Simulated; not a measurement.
# Atoms in BiRh

BiRh in the cubic space group F4̄3m; a = 5.960 Å. Cell and atoms were relaxed with LDA.

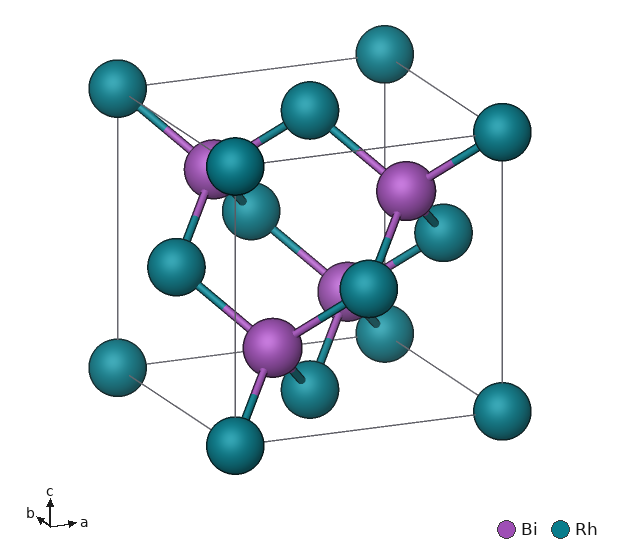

The frame is the conventional cell.

Around each Bi lie four Rh, at the corners of a regular tetrahedron, 2.58 Å away. Around each Rh lie four Bi, at the corners of a regular tetrahedron, 2.58 Å away.

With 4 formula units in a cell of 211.7 Å³ the density is 9.79 g/cm³. This arrangement was built for the calculation; it isn't taken from a measured crystal.

Measured cost: 7.9 s on 2 threads of Arm Neoverse V1, shared host (cell relaxation, LDA, BiRh, 2 atoms, k-mesh 12×12×12, cutoff 420 eV).
